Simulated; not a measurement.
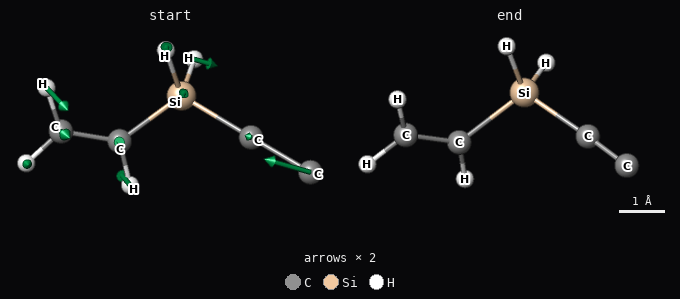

The structure of C₄H₅Si (multiplicity 2) (coarse preliminary run) before (left) and after (right) a relaxation, at one scale. The green arrows give the displacements, magnified 2 times.

The picture is a ball-and-stick view, seen face on.

The start comes from a force field.

Level of theory: UKS PBE-D4/def2-SVP.

Input file:
```yaml
crystal:
  periodic: [false, false, false]
  atoms:
    - {symbol: C, position_ang: [1.152600, -3.463100, 1.378500]}
    - {symbol: C, position_ang: [1.032600, -1.961300, 0.857900]}
    - {symbol: Si, position_ang: [0.912400, -0.191300, 0.218200]}
    - {symbol: C, position_ang: [-0.615300, 0.208700, -0.532600]}
    - {symbol: C, position_ang: [-1.319100, 1.372100, -0.513200]}
    - {symbol: H, position_ang: [1.193100, 0.784300, 1.338100]}
    - {symbol: H, position_ang: [2.024500, 0.050800, -0.785000]}
    - {symbol: H, position_ang: [-1.107000, -0.624200, -1.051100]}
    - {symbol: H, position_ang: [-0.906200, 2.269000, 0.048400]}
    - {symbol: H, position_ang: [-2.284500, 1.503800, -0.956300]}
basis:
  gaussian: {orbitals: def2-SVP}
magnetization: {spin_polarized: true, initial_magnetization: 1}
hamiltonian: {xc: pbe, dispersion: d4}
relax: {f_tol: 0.03, max_steps: 200}
```

Launched with:
```bash
dft run in.yaml --threads 4 --pin off --events-out ev --progress --plain --max-ram 10444MiB
```

What changed between the two?

Answer. C1 moves most after the best rigid fit: 0.60 Å. Largest moves by element: C 0.60 Å, H 0.56 Å, Si 0.15 Å. Among the contacts that change: C1–C2 1.594 → 1.240 Å, Si3–C4 1.749 → 1.873 Å, C2–Si3 1.886 → 1.848 Å, C5–H10 1.070 → 1.104 Å. Bond angles that change, for instance: Si3–C4–C5 129.9° → 122.8°, C1–C2–Si3 179.0° → 172.0°, H6–Si3–H7 104.5° → 109.8°. Among other motions, groups turn about Si3–C4 by about 25°. After 11 geometry steps the energy has fallen by 52.4 kcal/mol. The largest force component goes from 7.8 to 0.015 eV/Å. The run took 31 s on 4 threads of Arm Neoverse V2, on a shared host.
